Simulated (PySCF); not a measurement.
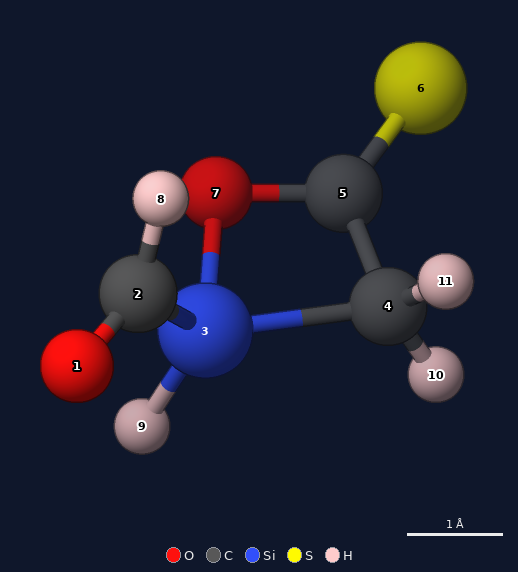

Starting structure of C3H4O2SSi. Style: ball-and-stick. Shown from a free direction.

The start comes from GFN2-xTB. Its atoms were then displaced at random by about 0.01 Å.

All numbers below come from PBE0-D3(BJ)/def2-SVP geometry optimisation, gas phase in PySCF.

```xyz
11

O    -3.1319   -0.4119   -0.3685
C    -2.1107   -0.3828    0.2135
Si   -0.5635    0.5284   -0.4298
C     1.1248   -0.4642   -0.5583
C     1.4697    0.3398    0.6386
S     2.8184    0.4060    1.5091
O     0.3785    1.0888    0.8984
H    -1.9989   -0.9097    1.1801
H    -0.7686    1.6082   -1.3533
H     1.7374   -0.2890   -1.3989
H     1.0830   -1.5394   -0.3466
```

> What does the optimiser find from here?

O1 moves most after the best rigid fit: 0.28 Å. Largest moves by element: O 0.28 Å, H 0.22 Å, S 0.14 Å, Si 0.07 Å, C 0.06 Å. Some distances before and after: Si3–C4 1.963 → 1.881 Å, Si3–H9 1.436 → 1.483 Å, C4–H10 1.055 → 1.100 Å, C4–C5 1.483 → 1.528 Å. Among the angles between lasting bonds that change: C2–Si3–H9 117.4° → 110.8°, O7–Si3–H9 109.2° → 113.5°, O1–C2–Si3 123.3° → 119.3°. After 11 geometry steps the energy has fallen by 22.1 kJ/mol.

The structure at the end:

```xyz
11

O    -2.9822   -0.5910   -0.5268
C    -2.0748   -0.3815    0.2398
Si   -0.5192    0.5533   -0.3813
C     1.0634   -0.4471   -0.5585
C     1.4961    0.3477    0.6724
S     2.8601    0.2714    1.5298
O     0.4503    1.1728    0.9223
H    -2.1123   -0.7640    1.2963
H    -0.8892    1.5825   -1.3833
H     1.6964   -0.2364   -1.4333
H     1.0494   -1.5336   -0.3931
```

The end point in the same view:

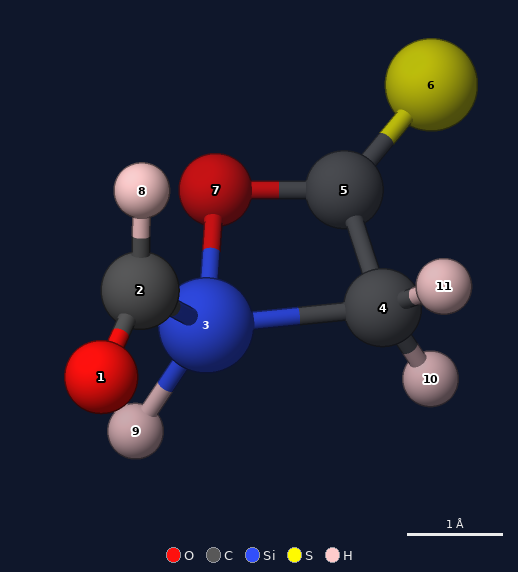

The PBE0-D3(BJ)/def2-SVP geometry optimisation behind this (11 atoms in its input) took 85 s of wall time on one thread of Arm Neoverse V1, with a peak memory of 0.53 GiB. The host was shared with other jobs.
